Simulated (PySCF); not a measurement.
C3H7ClOSi: NMR shielding calculation

The run: NMR shielding calculation of C3H7ClOSi. Method and program: GIAO wB97X/pcSseg-1 NMR shielding, non-relativistic, gas phase (PySCF 2.14.0).

The geometry comes from this level: GFN2-xTB. It belongs to a series of runs on one base structure; here: wB97X/pcSseg-1; conv 1e-06. Figures and captions count atoms from 1; the log counts them from 0 in places.

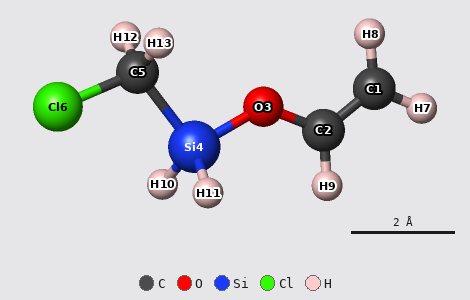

The structure (ball-and-stick view, seen at a tilt; atoms are numbered from 1 in the order of the input). Bond lengths as drawn: C–C 1.32 Å, C–Cl 1.78 Å, C–H 1.07 to 1.09 Å, C–O 1.35 Å, C–Si 1.90 Å, H–Si 1.46 Å and O–Si 1.62 Å.

### Key numbers

```csv
quantity,value
outcome,converged
total energy,−943.343296 hartree
HOMO,−9.49 eV
LUMO,2.35 eV
dipole moment,1.80 D
"isotropic shielding, C",37.1 to 162.7 ppm
"isotropic shielding, O",241.8 ppm
"isotropic shielding, Si",382.0 ppm
"isotropic shielding, Cl",995.9 ppm
"isotropic shielding, H",25.3 to 28.7 ppm
hardware,"1 CPU thread, shared host"
wall time,21 s
peak memory,0.79 GiB
```

Settings chosen away from the usual ones: wB97X/pcSseg-1; conv 1e-06.

### Input
```
{"job": {"kind": "nmr", "xc": "wB97X", "basis": "pcSseg-1", "pop": false, "scf": {"conv": 1e-06}}, "charge": 0, "multiplicity": 1}
C      2.800599     0.313506     0.196736
C      1.739514    -0.426193    -0.070243
O      0.481696     0.054111     0.042826
Si    -0.960655    -0.642390    -0.222153
C     -2.150296     0.781208     0.191001
Cl    -3.814406     0.197647    -0.046666
H      3.791706    -0.086766     0.101117
H      2.700235     1.335178     0.517118
H      1.817443    -1.457337    -0.393064
H     -1.113833    -1.051212    -1.618586
H     -1.185337    -1.776196     0.674910
H     -2.029453     1.645099    -0.458191
H     -2.081601     1.113832     1.224077
```

The first line tells a small driver script what to run in PySCF; the rest is the geometry in Å.

Launched with:
```bash
OMP_NUM_THREADS=1 python <driver script> task.json out
```

### The program's output
```
final grid: 106112 points
cycle   1  E = -943.2517242063  dE =  8.070e-01  |g| = 6.587e-01  |ddm| = 3.141e+00
cycle   2  E = -943.2661487193  dE = -1.442e-02  |g| = 6.721e-01  |ddm| = 9.212e-01
cycle   3  E = -943.3421865999  dE = -7.604e-02  |g| = 6.692e-02  |ddm| = 4.339e-01
cycle   4  E = -943.3430015398  dE = -8.149e-04  |g| = 3.424e-02  |ddm| = 8.165e-02
cycle   5  E = -943.3432809338  dE = -2.794e-04  |g| = 7.493e-03  |ddm| = 3.391e-02
cycle   6  E = -943.3432954648  dE = -1.453e-05  |g| = 1.641e-03  |ddm| = 9.832e-03
cycle   7  E = -943.3432963561  dE = -8.913e-07  |g| = 6.136e-04  |ddm| = 2.745e-03
converged SCF energy = -943.3432963561

GIAO shielding tensors (ppm)
atom      isotropic    diamagn.    paramagn.     s11        s22        s33       span
  0 C       86.102     254.597    -168.494    -23.441    117.630    164.119    187.560
  1 C       37.089     251.404    -214.315    -77.565     75.999    112.832    190.397
  2 O      241.814     402.167    -160.354    162.612    263.817    299.012    136.401
  3 Si     382.011     880.113    -498.102    349.385    361.279    435.370     85.984
  4 C      162.715     252.454     -89.739    141.385    146.344    200.416     59.031
  5 Cl     995.883    1144.311    -148.428    897.368    965.519   1124.762    227.394
  6 H       27.201      28.241      -1.040     24.942     26.234     30.428      5.486
  7 H       26.847      31.733      -4.887     23.867     25.224     31.448      7.581
  8 H       25.263      29.818      -4.555     22.048     24.940     28.803      6.755
  9 H       27.117      29.576      -2.458     23.621     26.346     31.385      7.764
 10 H       27.117      29.563      -2.446     23.621     26.344     31.386      7.766
 11 H       28.705      30.818      -2.113     22.660     27.981     35.473     12.813
 12 H       28.706      30.786      -2.080     22.670     27.980     35.469     12.799
```

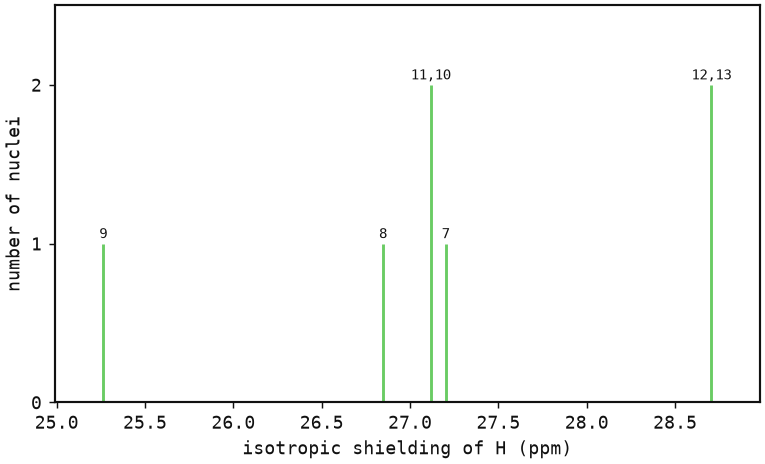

Isotropic shieldings of the hydrogen nuclei in this fixed geometry, labelled by atom number; shielding grows to the right, so chemical shift grows to the left. The least shielded is H9 (25.3 ppm), the most shielded H13 (28.7 ppm).

Hardware: one thread of Intel Xeon Platinum 8488C. The machine was shared with other jobs.
